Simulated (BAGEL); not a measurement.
# BCl3 (SMILES ClB(Cl)Cl) at 4 levels

Wanted: a comparison of 4 runs (HF/STO-3G, B3LYP/cc-pVDZ, PBE0/def2-SVP, B3LYP/6-31G*) of BCl3. 

The results are computed with BAGEL 1.2.2.

1 further run of the same task is left out (it didn't finish).

## (1) The molecule

BCl3 has 4 atoms, charge 0, and is taken as a singlet. As SMILES, `ClB(Cl)Cl`. The shape is that of a GFN2-xTB optimisation.

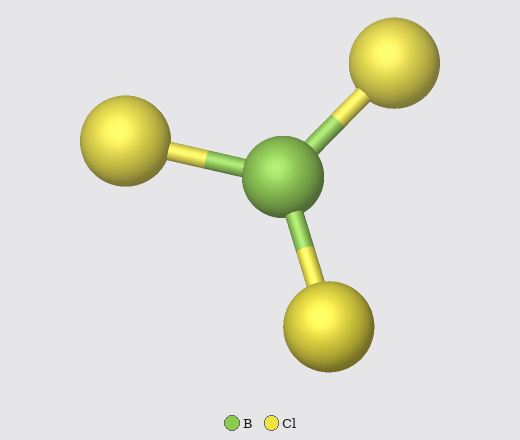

Viewed from a chosen angle; boron green, chlorine yellow.

## (2) A single-point energy at HF/STO-3G (run 1)

job.json reads:

```json
{ "bagel" : [

{
  "title" : "molecule",
  "basis" : "sto-3g",
  "df_basis" : "qzvpp-jkfit",
  "angstrom" : false,
  "geometry" : [
    { "atom" : "B", "xyz" : [  0.00100155,  0.00075589,  0.00761560 ] },
    { "atom" : "Cl", "xyz" : [  3.25441074, -0.05196747,  0.02243105 ] },
    { "atom" : "Cl", "xyz" : [ -1.58217320,  2.84519055, -0.03503552 ] },
    { "atom" : "Cl", "xyz" : [ -1.67323910, -2.79397897,  0.00498888 ] }
  ]
},
{ "title" : "hf", "df" : false },
{ "title" : "print", "file" : "orbitals.molden", "orbitals" : true }

]}
```

Command:

```bash
$ BAGEL_NUM_THREADS=1 BAGEL job.json > job.out
```

The program printed:

```text
* using 1 threads per process

  ===============================================================
  ===============================================================

  *** Geometry ***

  { "atom" : "B", "xyz" : [      0.001002,      0.000756,      0.007616 ] },
  { "atom" : "Cl", "xyz" : [      3.254411,     -0.051967,      0.022431 ] },
  { "atom" : "Cl", "xyz" : [     -1.582173,      2.845191,     -0.035036 ] },
  { "atom" : "Cl", "xyz" : [     -1.673239,     -2.793979,      0.004989 ] },

  Number of auxiliary basis functions:      459

  Since a DF basis is specified, we compute 2- and 3-index integrals:
    o Being stored without compression. Storage requirement is 0.004 GB

  Number of basis functions:       32
  Number of electrons      :       56

    * METHOD: MOLECULE                             0.13

  *** RHF ***

  === Nuclear Repulsion ===
   232.0686771910

      * DIIS with orbital gradients will be used.

  === RHF iteration (sto-3g) ===
      0      -1388.06723294          0.02171269           0.05
      1      -1388.21502366          0.00355863           0.05
      2      -1388.22456683          0.00146057           0.04
      3      -1388.22544588          0.00024984           0.04
      4      -1388.22549858          0.00006821           0.04
      5      -1388.22550225          0.00000801           0.04
      6      -1388.22550230          0.00000098           0.04
      7      -1388.22550230          0.00000008           0.04
      8      -1388.22550230          0.00000003           0.04
      9      -1388.22550230          0.00000001           0.04
    * SCF iteration converged.

    * Permanent dipole moment:
           (   -0.003074,    -0.002119,    -0.008282) a.u.

    * METHOD: HF                                   0.48

    * METHOD: PRINT                                0.00

  ===============================================================
```

Run time: 0.74 s. Hardware: 1 thread of Arm Neoverse V1, shared host; peak memory 0.24 GiB.

## (3) A single-point energy at B3LYP/cc-pVDZ (density fitting with qzvpp-jkfit) (run 2)

job.json reads:

```json
{ "bagel": [

{
  "title": "molecule",
  "basis": "cc-pvdz.json",
  "df_basis": "qzvpp-jkfit",
  "angstrom": false,
  "geometry": [
    { "atom": "B", "xyz": [     0.00100155,     0.00075589,     0.00761560 ] },
    { "atom": "Cl", "xyz": [     3.25441074,    -0.05196747,     0.02243105 ] },
    { "atom": "Cl", "xyz": [    -1.58217320,     2.84519055,    -0.03503552 ] },
    { "atom": "Cl", "xyz": [    -1.67323910,    -2.79397897,     0.00498888 ] }
  ]
},

{
  "title": "ks",
  "xc_func": "b3lyp"
},

{
  "title": "print",
  "file": "orbitals.molden",
  "orbitals": true
}

]}
```

The basis set cc-pVDZ is read from a file made from the Basis Set Exchange's data (not shown).

Command:

```bash
$ BAGEL_NUM_THREADS=1 BAGEL job.json > job.out
```

The program printed:

```text
* using 1 threads per process

  ===============================================================
  ===============================================================

  *** Geometry ***

  { "atom" : "B", "xyz" : [      0.001002,      0.000756,      0.007616 ] },
  { "atom" : "Cl", "xyz" : [      3.254411,     -0.051967,      0.022431 ] },
  { "atom" : "Cl", "xyz" : [     -1.582173,      2.845191,     -0.035036 ] },
  { "atom" : "Cl", "xyz" : [     -1.673239,     -2.793979,      0.004989 ] },

  Number of auxiliary basis functions:      459

  Since a DF basis is specified, we compute 2- and 3-index integrals:
    o Being stored without compression. Storage requirement is 0.017 GB

  Number of basis functions:       68
  Number of electrons      :       56

    * METHOD: MOLECULE                             0.18

  *** Kohn-Sham DFT ***

    * Removing 6993 points whose weight is below 1.00e-10
    * Grid points: 52631

  === Nuclear Repulsion ===
   232.0686771910

       - DIIS with orbital gradients will be used.

  === KS iteration (b3lyp / cc-pvdz.json) ===
      0      -1391.21416008          0.08394629           0.20
      1      -1398.78172283          0.07165728           0.17
      2      -1402.39280336          0.05663710           0.16
      3      -1405.55628168          0.01367064           0.16
      4      -1405.61703562          0.00528528           0.16
      5      -1405.62716362          0.00081271           0.16
      6      -1405.62815397          0.00024744           0.16
      7      -1405.62818650          0.00002151           0.16
      8      -1405.62818672          0.00000501           0.16
      9      -1405.62818674          0.00000153           0.16
     10      -1405.62818674          0.00000036           0.16
     11      -1405.62818674          0.00000018           0.16
     12      -1405.62818674          0.00000001           0.16
     13      -1405.62818674          0.00000000           0.16
    * SCF iteration converged.

    * Permanent dipole moment:
           (   -0.003416,    -0.002244,    -0.002388) a.u.

    * METHOD: KS                                   2.48

    * METHOD: PRINT                                0.01

  ===============================================================
```

Wall time 2.8 s (1 thread of Arm Neoverse V1, shared host); peak memory 0.24 GiB.

Run 3 isn't shown in full; the table further down has it.

## (4) Energy and forces at B3LYP/6-31G(d) (density fitting with qzvpp-jkfit, Cartesian functions) (run 4)

input.json reads:

```json
{ "bagel": [

{
  "title": "molecule",
  "basis": "6-31gs.json",
  "df_basis": "qzvpp-jkfit",
  "angstrom": false,
  "cartesian": true,
  "geometry": [
    { "atom": "B", "xyz": [     0.00100155,     0.00075589,     0.00761560 ] },
    { "atom": "Cl", "xyz": [     3.25441074,    -0.05196747,     0.02243105 ] },
    { "atom": "Cl", "xyz": [    -1.58217320,     2.84519055,    -0.03503552 ] },
    { "atom": "Cl", "xyz": [    -1.67323910,    -2.79397897,     0.00498888 ] }
  ]
},

{
  "title": "force",
  "method": [
    {
      "title": "ks",
      "xc_func": "b3lyp",
      "charge": 0
    }
  ]
}

]}
```

The basis set 6-31G* is read from a file made from the Basis Set Exchange's data (not shown).

Command:

```bash
$ BAGEL_NUM_THREADS=1 BAGEL input.json > input.out
```

The program printed:

```text
* using 1 threads per process

  ===============================================================
  ===============================================================

  Cartesian basis functions are used
  *** Geometry ***

  { "atom" : "B", "xyz" : [      0.001002,      0.000756,      0.007616 ] },
  { "atom" : "Cl", "xyz" : [      3.254411,     -0.051967,      0.022431 ] },
  { "atom" : "Cl", "xyz" : [     -1.582173,      2.845191,     -0.035036 ] },
  { "atom" : "Cl", "xyz" : [     -1.673239,     -2.793979,      0.004989 ] },

  Number of auxiliary basis functions:      554

  Since a DF basis is specified, we compute 2- and 3-index integrals:
    o Being stored without compression. Storage requirement is 0.023 GB

  Number of basis functions:       72
  Number of electrons      :       56

    * METHOD: MOLECULE                             0.25

  The gradients will be computed analytically.

  *** Kohn-Sham DFT ***

    * Removing 6993 points whose weight is below 1.00e-10
    * Grid points: 52631

  === Nuclear Repulsion ===
   232.0686771910

       - DIIS with orbital gradients will be used.

  === KS iteration (b3lyp / 6-31gs.json) ===
      0      -1379.52524513          0.11052788           0.22
      1      -1398.15330535          0.08847080           0.18
      2      -1403.13849808          0.05033269           0.18
      3      -1405.53051671          0.00797343           0.18
      4      -1405.53863731          0.00655948           0.18
      5      -1405.56069577          0.00070723           0.18
      6      -1405.56116318          0.00002983           0.18
      7      -1405.56116382          0.00000359           0.18
      8      -1405.56116383          0.00000158           0.18
      9      -1405.56116383          0.00000037           0.18
     10      -1405.56116383          0.00000015           0.18
     11      -1405.56116383          0.00000005           0.18
     12      -1405.56116383          0.00000002           0.18
     13      -1405.56116383          0.00000000           0.18
    * SCF iteration converged.

    * Permanent dipole moment:
           (   -0.003405,    -0.002234,    -0.002901) a.u.

  * Nuclear energy gradient

    o Atom   0
        x          0.0006806621
        y          0.0004442515
        z          0.0007004859
    o Atom   1
        x         -0.0183475767
        y          0.0002907925
        z         -0.0003724657
    o Atom   2
        x          0.0087369240
        y         -0.0156748366
        z         -0.0000546607
    o Atom   3
        x          0.0089464784
        y          0.0149362117
        z         -0.0002743876
  * Gradient computed with                              3.37

    * METHOD: FORCE                                6.12

  ===============================================================
```

It took 6.6 s on 1 thread of Arm Neoverse V1, shared host; peak memory 0.56 GiB.

## (5) The series

```
run                                                                 level  integral approximation  Cartesian functions   energy (Eh)  dipole moment (D)  HOMO energy (eV)  LUMO energy (eV)  wall time
  1                                                             HF/STO-3G                    none                   no  -1388.225502               0.02            -11.65              4.42     0.74 s
  2                      B3LYP/cc-pVDZ (density fitting with qzvpp-jkfit)             qzvpp-jkfit                   no  -1405.628187               0.01             -8.63             -1.52      2.8 s
  3                      PBE0/def2-SVP (density fitting with qzvpp-jkfit)             qzvpp-jkfit                   no  -1404.639602               0.01             -8.91             -1.26      2.9 s
  4  B3LYP/6-31G* (density fitting with qzvpp-jkfit, Cartesian functions)             qzvpp-jkfit                  yes  -1405.561164               0.01                 –                 –      6.6 s
```

## (6) Outcome

```
                       quantity           value
            run 4: total energy  -1405.56116 Eh
           run 4: dipole moment          0.01 D
run 4: largest force on an atom      0.944 eV/Å
```

What this shows: Over runs 1, 2, 3 the HOMO–LUMO gap runs from 7.11 eV (B3LYP/cc-pVDZ) to 16.07 eV (HF/STO-3G). The two ends differ in method and basis. Totals of different functionals can't be ranked against each other. In run 1 the basis is minimal, so the values are rough. All runs together took 13 s, the longest 6.6 s.
